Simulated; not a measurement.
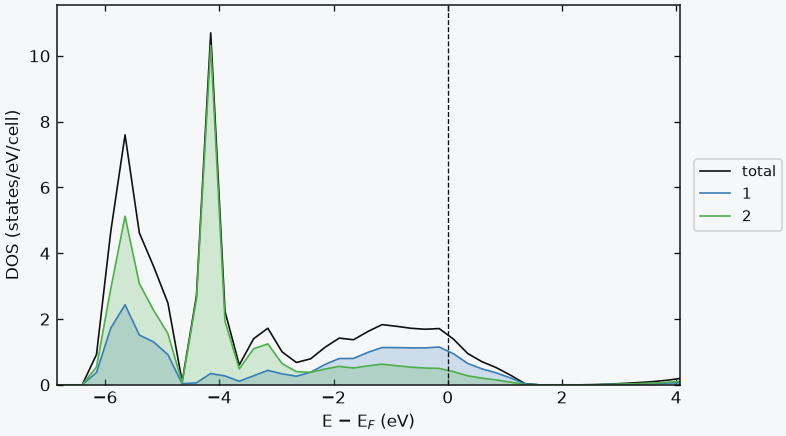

Density of states. Energies are counted from the Fermi level. The partial curves are projected on Löwdin-orthogonalised atomic shells.

The material is AgS, space group F-43m (No. 216), 2 atoms in the cell.

Method: DFT with PBEsol, PAW plane waves, no spin polarisation, 11×11×11 k mesh, 420 eV cutoff, Fermi-Dirac smearing of 0.1 eV.

Q: The numbered curves are projections. Which is which? The candidates: Ag, S.

A: 1 is S; 2 is Ag.

Q: Metal or insulator, and how many states lie at the Fermi level?

A: It is a metal. The density of states at the Fermi level is about 1.5 per eV and cell (mean within 0.25 eV), or 0.77 per atom.

The structure was built from a prototype or by substitution, so it need not be a known phase. The cell is at 8 GPa in this functional.

The run behind this (2 atoms in its input) took 21 s of wall time on one thread (processor not recorded). The program was a development build.
